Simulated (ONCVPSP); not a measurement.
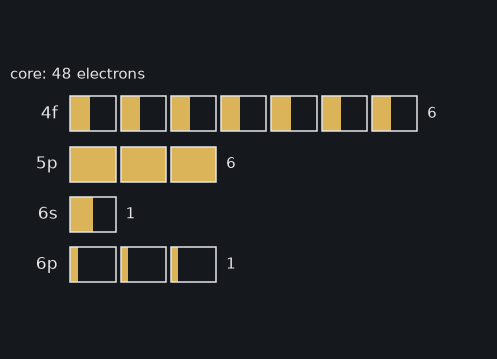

Figure 1. The valence shells of the reference configuration: a box for each of the 2l + 1 orbitals, shaded by the share of the shell that is filled, with the electron count at the right.

## Pseudopotential generation, with input and output: Sm

Samarium (Sm, Z = 62), core [Kr] 4d10 5s2, reference valence 4f6 5p6 6s1 6p1, valence charge 14. Level asked for: ONCV potential, PBE, scalar-relativistic, made with ONCVPSP 4.0.1.

**Outcome**

- outcome: ended with an error
- hardware: 1 CPU thread, shared host
- wall time: 0.74 s

**Diagnosis**

The generator stopped with the message “ERROR pspot: first pseudo wave function has node, program will stop”. In words: the optimised pseudo-wave of the first projector has a node, so the radial equation cannot be inverted for a potential. It was at work on the s channel when it stopped.

**Input**
```
# ATOM AND REFERENCE CONFIGURATION
# atsym  z   nc   nv     iexc    psfile
  Sm 62.00   10    4        4      upf
#
#   n    l    f
    1    0    2.00
    2    0    2.00
    2    1    6.00
    3    0    2.00
    3    1    6.00
    3    2   10.00
    4    0    2.00
    4    1    6.00
    4    2   10.00
    5    0    2.00
    4    3    6.00
    5    1    6.00
    6    0    1.00
    6    1    1.00
#
# PSEUDOPOTENTIAL AND OPTIMIZATION
# lmax
    3
#
#   l,   rc,      ep,       ncon, nbas, qcut
    0    3.35    0.00    3    6    2.40
    1    2.90    0.00    4    7    5.30
    2    3.40    0.22    5    9    3.20
    3    1.05    0.00    4    8   15.40
#
# LOCAL POTENTIAL
# lloc, lpopt,  rc(5),   dvloc0
    3    5    1.05    0.00
#
# VANDERBILT-KLEINMAN-BYLANDER PROJECTORs
# l, nproj, debl
    0    2    1.40
    1    2    2.30
    2    2    3.00
    3    0    2.70
#
# MODEL CORE CHARGE
# icmod, fcfact, rcfact
    4    0.70    0.00
#
# LOG DERIVATIVE ANALYSIS
# epsh1, epsh2, depsh
   -2.00    5.00    0.02
#
# OUTPUT GRID
# rlmax, drl
    6.00    0.01
#
# TEST CONFIGURATIONS
# ncnf
    4
# nvcnf
#   n    l    f
    4
    4    3    6.00
    5    1    6.00
    6    0    2.00
    6    1    0.00
#
    4
    4    3    6.00
    5    1    6.00
    6    0    1.00
    6    1    0.00
#
    4
    4    3    6.00
    5    1    6.00
    6    0    0.00
    6    1    0.00
#
    4
    4    3    6.00
    5    1    6.00
    6    0    1.50
    6    1    0.00
#
```

Run as:
```bash
oncvpsp.x < Sm.dat > Sm.out
```

**Log (extracts)**
```
ONCVPSP  (Optimized Norm-Conservinng Vanderbilt PSeudopotential)
scalar-relativistic version 4.0.1

#   n    l    f        energy (Ha)
    1    0    2.00    -1.7155145E+03
    2    0    2.00    -2.8036887E+02
    2    1    6.00    -2.5008827E+02
    3    0    2.00    -6.1463279E+01
    3    1    6.00    -5.1998880E+01
    3    2   10.00    -3.9192775E+01
    4    0    2.00    -1.2250085E+01
    4    1    6.00    -9.1406082E+00
    4    2   10.00    -4.7797307E+00
    5    0    2.00    -1.6386215E+00
    4    3    6.00    -1.3750952E-01
    5    1    6.00    -9.0168211E-01
    6    0    1.00    -1.5773145E-01
    6    1    1.00    -6.5576420E-02

Reference configufation results
  iterations    36
  all-electron total energy (Ha)   -1.04271230D+04

Begin loop to  construct optimized pseudo wave functions
and semi-local pseudopoentials for all angular momenta

   Wellstate for l =  0  n =  8
     eigenvalue =   1.2423
     asymptotic potential =   1.7423
     half-point radius =  5.9112

Calculating optimized projector #   1

 for l=   0

    Fraction of norm inside rc  0.294463
    Optimizing pswf for qcut=   2.40 a_B^-1,  ecut=   2.87 Ha
    Residual kinetic energy error=  1.45D-05 Ha
 ERROR pspot:  first pseudo wave function has node,          program will stop
 ERROR pspot: try changing psp parameters for this l
```

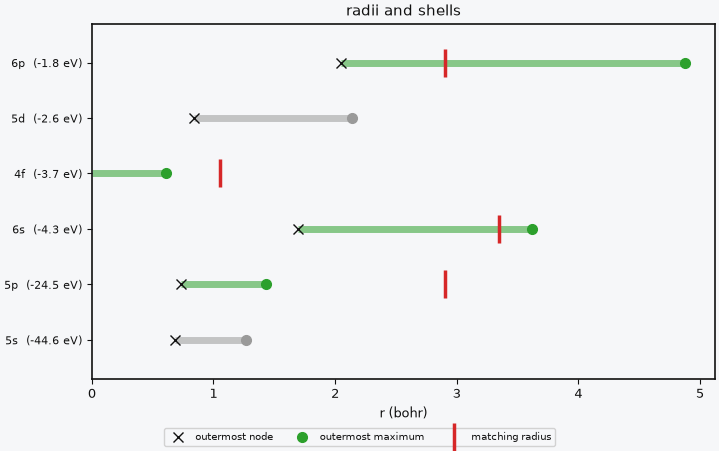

Figure 2. Outer shells of the all-electron reference atom: each bar runs from the outermost node (or the nucleus) to the outermost maximum of u(r); the tick is the radius chosen for the pseudo-wave. Shells without a tick have no pseudo-wave of their own. Levels, nodes and maxima are from ld1.x, scalar-relativistic.

- Radii against the shells: 5p: 2.90 bohr, outside the maximum; 6s: 3.35 bohr, between node and maximum; 4f: 1.05 bohr, outside the maximum; 6p: 2.90 bohr, between node and maximum.
